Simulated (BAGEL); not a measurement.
# SiH2 (SMILES [SiH2]) at HF/3-21G (density fitting with qzvpp-jkfit)

What is the vertical ionisation energy of SiH2 at HF/3-21G (density fitting with qzvpp-jkfit)? 

Program for the calculation: BAGEL 1.2.2.

## (1) The molecule

SiH2 has 3 atoms, charge 0, and is taken as a singlet. As SMILES, `[SiH2]`. The coordinates come from a PBE0-D4/def2-TZVP relaxation.

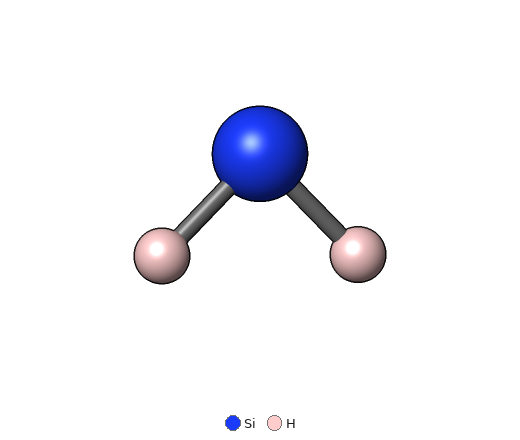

The structure, seen from a chosen angle (silicon blue, hydrogen pink).

## (2) The energy at HF/3-21G (density fitting with qzvpp-jkfit)

File input.json:

```json
{ "bagel": [

{
  "title": "molecule",
  "basis": "3-21g",
  "df_basis": "qzvpp-jkfit",
  "angstrom": "true",
  "geometry": [
    { "atom": "Si", "xyz": [      -0.491200,       0.468600,      -0.213600 ] },
    { "atom": "H", "xyz": [       0.840300,       0.578600,       0.522500 ] },
    { "atom": "H", "xyz": [      -0.349100,      -1.047200,      -0.308900 ] }
  ]
},

{ "title": "hf" },

{ "title": "print", "file": "orbitals.molden", "orbitals": "true" }

]}
```

The run is started by

```bash
BAGEL_NUM_THREADS=1 BAGEL input.json > input.out
```

Log:

```text
* using 1 threads per process

  ===============================================================
  ===============================================================

  *** Geometry ***

  { "atom" : "Si", "xyz" : [     -0.928233,      0.885526,     -0.403646 ] },
  { "atom" : "H", "xyz" : [      1.587937,      1.093396,      0.987382 ] },
  { "atom" : "H", "xyz" : [     -0.659703,     -1.978921,     -0.583736 ] },

  Number of auxiliary basis functions:      164

  Since a DF basis is specified, we compute 2- and 3-index integrals:
    o Being stored without compression. Storage requirement is 0.000 GB

  Number of basis functions:       17
  Number of electrons      :       16

    * METHOD: MOLECULE                             0.02

  *** RHF ***

  === Nuclear Repulsion ===
     9.9562460366

      * DIIS with orbital gradients will be used.

  === RHF iteration (3-21g) ===
      0       -288.47519734          0.00933886           0.00
      1       -288.48337234          0.00240839           0.00
      2       -288.48400922          0.00044580           0.00
      3       -288.48404362          0.00011275           0.00
      4       -288.48404611          0.00001289           0.00
      5       -288.48404613          0.00000090           0.00
      6       -288.48404613          0.00000012           0.00
      7       -288.48404613          0.00000002           0.00
      8       -288.48404613          0.00000000           0.00
    * SCF iteration converged.

    * Permanent dipole moment:
           (   -0.150757,     0.143787,    -0.065561) a.u.

    * METHOD: HF                                   0.04

    * METHOD: PRINT                                0.00

  ===============================================================
```

It took 0.18 s on 1 thread of Arm Neoverse V1, shared host.

## (3) The doublet cation, same level

File calc.json:

```json
{ "bagel": [

{
  "title": "molecule",
  "basis": "3-21g",
  "df_basis": "qzvpp-jkfit",
  "angstrom": "true",
  "geometry": [
    { "atom": "Si", "xyz": [      -0.491200,       0.468600,      -0.213600 ] },
    { "atom": "H", "xyz": [       0.840300,       0.578600,       0.522500 ] },
    { "atom": "H", "xyz": [      -0.349100,      -1.047200,      -0.308900 ] }
  ]
},

{
  "title": "uhf",
  "charge": 1,
  "nopen": 1
},

{
  "title": "print",
  "file": "orbitals.molden",
  "orbitals": "true"
}

]}
```

The run is started by

```bash
BAGEL_NUM_THREADS=1 BAGEL calc.json > calc.out
```

Log:

```text
* using 1 threads per process

  ===============================================================
  ===============================================================

  *** Geometry ***

  { "atom" : "Si", "xyz" : [     -0.928233,      0.885526,     -0.403646 ] },
  { "atom" : "H", "xyz" : [      1.587937,      1.093396,      0.987382 ] },
  { "atom" : "H", "xyz" : [     -0.659703,     -1.978921,     -0.583736 ] },

  Number of auxiliary basis functions:      164

  Since a DF basis is specified, we compute 2- and 3-index integrals:
    o Being stored without compression. Storage requirement is 0.000 GB

  Number of basis functions:       17
  Number of electrons      :       16

    * METHOD: MOLECULE                             0.02

  *** Open-shell HF ***

  === Nuclear Repulsion ===
     9.9562460366

      * DIIS with orbital gradients will be used.

  === UHF iteration (3-21g) ===
      0       -288.12902664          0.03633624           0.00
      1       -288.16985954          0.00975213           0.00
      2       -288.17196303          0.00356991           0.00
      3       -288.17236060          0.00112336           0.00
      4       -288.17240159          0.00016943           0.00
      5       -288.17240802          0.00006149           0.00
      6       -288.17241124          0.00003306           0.00
      7       -288.17241258          0.00001791           0.00
      8       -288.17241303          0.00000192           0.00
      9       -288.17241303          0.00000053           0.00
     10       -288.17241303          0.00000006           0.00
     11       -288.17241303          0.00000000           0.00
    * SCF iteration converged.

    * S^2 (UHF) is 0.7532

    * Permanent dipole moment:
           (    0.234913,    -0.224112,     0.102152) a.u.

    * METHOD: UHF                                  0.05

    * METHOD: PRINT                                0.00

  ===============================================================
```

Wall time 0.2 s (1 thread of Arm Neoverse V1, shared host).

## (4) Results

Level: HF/3-21G (density fitting with qzvpp-jkfit).

| quantity | value |
| --- | --- |
| singlet SiH2: total energy | -288.48405 Eh |
| singlet SiH2: dipole moment | 0.56 D |
| singlet SiH2: HOMO energy | -9.14 eV |
| singlet SiH2: LUMO energy | 0.12 eV |
| singlet SiH2: HOMO–LUMO gap | 9.26 eV |
| doublet cation: total energy | -288.17241 Eh |
| doublet cation: ⟨S²⟩ | 0.753 |
| vertical ionisation energy (to the doublet cation) | 8.480 eV |

What this shows: Removing an electron at fixed nuclei costs 8.48 eV (818 kJ/mol). The negative HOMO energy of the first species, 9.14 eV, lies 0.66 eV above that difference.
